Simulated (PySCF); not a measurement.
# C7H8: runs on many settings, part 2 of 2

PySCF 2.14.0. Atoms count from 0. The steps go on from the part before.

### Step 4. Nuclear shieldings: wB97X-D/pcSseg-1

What the job is given:

```
{"job": {"kind": "nmr", "xc": "wB97X-D", "basis": "pcSseg-1", "pop": true, "scf": {"conv": 1e-07}}, "charge": 0, "multiplicity": 1}
C     -3.917577     0.627427     0.171361
C     -2.820743     0.162356     0.060132
C     -1.474103    -0.352579    -0.068813
C     -0.443930     0.787129     0.022668
C      0.907811     0.277418    -0.103938
C      2.011615    -0.176278    -0.213621
C      3.355289    -0.699446    -0.343090
H     -4.887456     1.014812     0.266506
H     -1.287493    -1.081954     0.725124
H     -1.372906    -0.863564    -1.030850
H     -0.549530     1.298460     0.984388
H     -0.633475     1.516032    -0.771553
H      3.749365    -0.965756     0.637609
H      4.005986     0.051146    -0.791714
H      3.352733    -1.587212    -0.975755
```

Method: GIAO wB97X-D/pcSseg-1 NMR shielding, non-relativistic, gas phase.

The log of the run:

```text
final grid: 121432 points
cycle   1  E = -271.2581265929  dE =  1.126e+00  |g| = 3.679e-01  |ddm| = 4.148e+00
cycle   2  E = -271.2851316723  dE = -2.701e-02  |g| = 2.200e-01  |ddm| = 9.410e-01
cycle   3  E = -271.2958952234  dE = -1.076e-02  |g| = 6.549e-02  |ddm| = 2.466e-01
cycle   4  E = -271.2966643476  dE = -7.691e-04  |g| = 3.726e-02  |ddm| = 7.433e-02
cycle   5  E = -271.2969971990  dE = -3.329e-04  |g| = 5.569e-03  |ddm| = 3.106e-02
cycle   6  E = -271.2970042091  dE = -7.010e-06  |g| = 1.625e-03  |ddm| = 7.522e-03
cycle   7  E = -271.2970048134  dE = -6.043e-07  |g| = 7.491e-04  |ddm| = 2.109e-03
cycle   8  E = -271.2970049464  dE = -1.330e-07  |g| = 1.947e-04  |ddm| = 7.290e-04
cycle   9  E = -271.2970049591  dE = -1.268e-08  |g| = 2.199e-05  |ddm| = 3.259e-04
converged SCF energy = -271.2970049591

GIAO shielding tensors (ppm)
atom      isotropic    diamagn.    paramagn.     s11        s22        s33       span
  0 C      110.650     257.192    -146.542     38.715     39.441    253.795    215.080
  1 C       98.723     259.841    -161.118     -4.185      2.146    298.208    302.394
  2 C      164.867     248.462     -83.595    148.369    163.832    182.400     34.030
  3 C      164.521     254.512     -89.991    148.204    164.028    181.332     33.129
  4 C      102.376     260.455    -158.080     10.708     17.236    279.184    268.476
  5 C      102.913     268.969    -166.056     20.181     20.579    267.977    247.796
  6 C      182.462     251.971     -69.509    175.888    175.969    195.529     19.641
  7 H       30.413      33.489      -3.076     25.228     25.250     40.761     15.533
  8 H       29.448      29.023       0.425     24.298     29.883     34.163      9.865
  9 H       29.450      28.682       0.769     24.304     29.888     34.159      9.855
 10 H       29.402      30.581      -1.179     24.156     29.771     34.280     10.124
 11 H       29.390      30.217      -0.827     24.139     29.760     34.270     10.131
 12 H       29.952      28.592       1.360     24.745     28.271     36.839     12.094
 13 H       29.942      27.332       2.610     24.772     28.124     36.931     12.159
 14 H       29.963      29.263       0.700     24.760     28.446     36.683     11.923
```

It took 20 s on 1 thread of Intel Xeon Platinum 8488C, shared host; peak memory 0.8 GiB.

In short: δ C1 88.3, C4 84.7, C5 84.2, C0 76.4, H10 2.44, H8 2.38 ppm (means over like atoms).

### Step 5. Shielding tensors: PBE0/def2-SVPD

The job, as its differences from that of step 4:

```diff
@@ -1,2 +1,2 @@
-{"job": {"kind": "nmr", "xc": "wB97X-D", "basis": "pcSseg-1", "pop": true, "scf": {"conv": 1e-07}}, "charge": 0, "multiplicity": 1}
+{"job": {"kind": "nmr", "xc": "PBE0", "basis": "def2-SVPD", "pop": true, "scf": {"damp": 0.3, "aux": "def2-qzvpp-jkfit"}}, "charge": 0, "multiplicity": 1}
 C     -3.917577     0.627427     0.171361
```

Level: GIAO PBE0/def2-SVPD NMR shielding, non-relativistic, gas phase.

The log of the run:

```text
damping 0.30 in the first 6 cycles
final grid: 121432 points
cycle   1  E = -270.8561837571  dE =  8.516e-01  |g| = 4.097e-01  |ddm| = 1.248e+01
cycle   2  E = -270.8985368191  dE = -4.235e-02  |g| = 1.347e-01  |ddm| = 2.603e+00
cycle   3  E = -270.9022931566  dE = -3.756e-03  |g| = 7.238e-02  |ddm| = 7.690e-01
cycle   4  E = -270.9022016407  dE =  9.152e-05  |g| = 7.693e-02  |ddm| = 3.331e-01
cycle   5  E = -270.9013321967  dE =  8.694e-04  |g| = 9.651e-02  |ddm| = 3.001e-01
cycle   6  E = -270.8915139162  dE =  9.818e-03  |g| = 2.181e-01  |ddm| = 4.873e-01
cycle   7  E = -270.8427377371  dE =  4.878e-02  |g| = 4.857e-01  |ddm| = 1.084e+00
cycle   8  E = -270.9036941442  dE = -6.096e-02  |g| = 1.087e-02  |ddm| = 7.479e-01
cycle   9  E = -270.9037001215  dE = -5.977e-06  |g| = 9.628e-03  |ddm| = 3.142e-02
cycle  10  E = -270.9037229352  dE = -2.281e-05  |g| = 8.235e-04  |ddm| = 1.689e-02
cycle  11  E = -270.9037230952  dE = -1.600e-07  |g| = 2.699e-04  |ddm| = 2.644e-03
cycle  12  E = -270.9037231138  dE = -1.857e-08  |g| = 2.195e-05  |ddm| = 7.706e-04
cycle  13  E = -270.9037231139  dE = -9.481e-11  |g| = 1.156e-05  |ddm| = 1.128e-04
converged SCF energy = -270.9037231139

GIAO shielding tensors (ppm)
atom      isotropic    diamagn.    paramagn.     s11        s22        s33       span
  0 C      129.640     259.515    -129.875     66.982     67.470    254.467    187.485
  1 C      114.066     181.536     -67.470     19.400     26.762    296.037    276.637
  2 C      174.047     272.801     -98.754    158.484    172.938    190.718     32.234
  3 C      173.923     272.790     -98.867    159.088    173.197    189.483     30.395
  4 C      118.261     211.656     -93.395     34.958     41.923    277.903    242.945
  5 C      119.622     281.956    -162.334     45.457     45.898    267.510    222.053
  6 C      192.141     276.615     -84.474    185.998    186.524    203.900     17.902
  7 H       30.645      42.707     -12.063     25.554     25.567     40.813     15.259
  8 H       29.339      32.167      -2.828     24.189     29.802     34.027      9.839
  9 H       29.338      31.583      -2.245     24.181     29.807     34.026      9.846
 10 H       29.296      31.983      -2.687     24.075     29.714     34.100     10.026
 11 H       29.296      31.441      -2.145     24.103     29.695     34.090      9.988
 12 H       29.945      30.025      -0.080     24.843     28.262     36.729     11.886
 13 H       29.923      26.152       3.770     24.817     28.132     36.819     12.002
 14 H       29.928      31.120      -1.191     24.778     28.412     36.595     11.818
```

It took 26 s on 1 thread of Intel Xeon Platinum 8488C, shared host; peak memory 0.82 GiB.

Key values: δ C1 80.1, C4 75.9, C5 74.5, C0 64.5, H10 2.58, H8 2.54 ppm (means over like atoms).

### Step 6. NMR shieldings: HF/pcSseg-0

The job, as its differences from that of step 5:

```diff
@@ -1,2 +1,2 @@
-{"job": {"kind": "nmr", "xc": "PBE0", "basis": "def2-SVPD", "pop": true, "scf": {"damp": 0.3, "aux": "def2-qzvpp-jkfit"}}, "charge": 0, "multiplicity": 1}
+{"job": {"kind": "nmr", "xc": "HF", "basis": "pcSseg-0", "pop": false}, "charge": 0, "multiplicity": 1}
 C     -3.917577     0.627427     0.171361
```

Level: GIAO HF/pcSseg-0 NMR shielding, non-relativistic, gas phase.

The log of the run:

```text
final grid: 121432 points
cycle   1  E = -268.8678228227  dE =  1.623e+00  |g| = 4.507e-01  |ddm| = 4.031e+00
cycle   2  E = -268.9408657601  dE = -7.304e-02  |g| = 1.734e-01  |ddm| = 1.413e+00
cycle   3  E = -268.9481462362  dE = -7.280e-03  |g| = 6.984e-02  |ddm| = 3.325e-01
cycle   4  E = -268.9495078897  dE = -1.362e-03  |g| = 2.454e-02  |ddm| = 1.983e-01
cycle   5  E = -268.9496557471  dE = -1.479e-04  |g| = 2.406e-03  |ddm| = 3.257e-02
cycle   6  E = -268.9496580781  dE = -2.331e-06  |g| = 8.300e-04  |ddm| = 6.262e-03
cycle   7  E = -268.9496582747  dE = -1.966e-07  |g| = 3.308e-04  |ddm| = 1.430e-03
cycle   8  E = -268.9496583070  dE = -3.235e-08  |g| = 6.963e-05  |ddm| = 5.927e-04
cycle   9  E = -268.9496583095  dE = -2.501e-09  |g| = 1.500e-05  |ddm| = 2.056e-04
cycle  10  E = -268.9496583097  dE = -2.065e-10  |g| = 6.502e-06  |ddm| = 4.876e-05
converged SCF energy = -268.9496583097

GIAO shielding tensors (ppm)
atom      isotropic    diamagn.    paramagn.     s11        s22        s33       span
  0 C      113.415     271.081    -157.666     44.450     44.505    251.290    206.840
  1 C      109.435     285.532    -176.096      7.171     13.211    307.923    300.752
  2 C      184.277     235.040     -50.763    168.188    182.354    202.290     34.102
  3 C      183.650     233.294     -49.644    167.790    181.991    201.169     33.379
  4 C      110.276     287.797    -177.521     19.416     25.366    286.046    266.630
  5 C      110.320     293.618    -183.298     28.680     29.291    272.988    244.308
  6 C      197.630     232.427     -34.797    192.400    192.585    207.904     15.505
  7 H       31.722      29.952       1.770     26.957     27.029     41.179     14.222
  8 H       31.590      28.008       3.582     25.597     32.285     36.887     11.291
  9 H       31.591      28.167       3.424     25.594     32.289     36.890     11.296
 10 H       31.520      29.290       2.230     25.467     32.088     37.004     11.537
 11 H       31.511      29.442       2.070     25.453     32.080     37.002     11.549
 12 H       31.885      26.021       5.865     26.276     30.289     39.091     12.815
 13 H       31.873      25.969       5.904     26.302     30.124     39.194     12.892
 14 H       31.892      26.044       5.848     26.294     30.479     38.901     12.606
```

Run time: 1.9 s. Hardware: 1 thread of Intel Xeon Platinum 8488C, shared host; peak memory 0.44 GiB.

This run: δ C1 93.0, C4 92.2, C5 92.1, C0 89.1, H10 2.46, H8 2.38 ppm (means over like atoms).

### Step 7. Run by run: NMR shifts

Shifts (ppm) of some atoms, chosen among heavy atoms and hydrogens apart, means over like atoms, with basis size and wall time:

```csv
run,C1,C4,C5,C0,C3,H10,H7,functions,time
KT2/aug-cc-pVDZ,74.2,70.2,68.7,57.8,25.0,2.87,1.47,233,49 s
wB97X-D/pcSseg-1,88.3,84.7,84.2,76.4,22.6,2.44,1.42,159,20 s
PBE0/def2-SVPD,80.1,75.9,74.5,64.5,20.2,2.58,1.23,204,26 s
HF/pcSseg-0,93.0,92.2,92.1,89.1,18.8,2.46,2.25,79,1.9 s
```

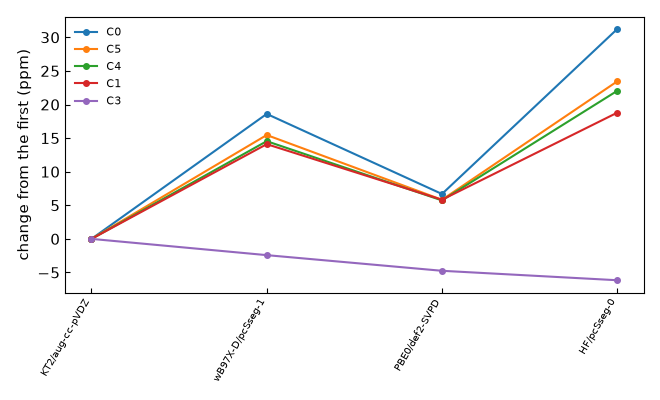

How five of the tabulated atoms move from run to run.

### Step 8. Outcome

What follows sums up all 2 parts.

| quantity | value |
| --- | --- |
| 13C shifts against TMS (KT2/aug-cc-pVDZ) | 74.2, 70.2, 68.7, 57.8, 25.0, 24.1, 5.4 ppm |
| 1H shifts against TMS (KT2/aug-cc-pVDZ, means over atoms taken as alike) | 2.87, 2.78, 2.15, 1.47 ppm |
| surface potential, least and greatest | -0.80 V and 1.22 V |
| lowest singlet (wB97X-D/def2-SVPD) | 6.69 eV (185 nm), f = 0.000 |
| brightest single state of those computed | state 10, 7.78 eV, f = 0.057 |
| lowest triplet | 5.62 eV |
| range of the shift of C0 | 57.8 to 89.1 ppm |

Single values in the summary come from the first run of each kind that ended normally (KT2/aug-cc-pVDZ; wB97X-D/def2-SVPD), which need not be the best level. At KT2/aug-cc-pVDZ: Shielding is most anisotropic at C1 (span 260 ppm, paramagnetic term -116 ppm). By nearest atom (KT2/aug-cc-pVDZ), the HOMO sits on C4, C5 about 38 % each and the LUMO on 4 H atoms about 11 % each; H10, H11, H13 about 9 % each. The lowest singlet, at 6.69 eV, is HOMO−1→LUMO+7 0.17, HOMO→LUMO+3 0.16 and is dark; of the 12 states computed, the strongest absorption comes from state 10 at 7.78 eV. The lowest triplet lies 1.07 eV below the lowest singlet (triplets in Tamm-Dancoff, singlets in full TDDFT). In ppm, C0 moves most: its shift spreads over 31.2 ppm, from 57.8 (KT2/aug-cc-pVDZ) to 89.1 (HF/pcSseg-0).
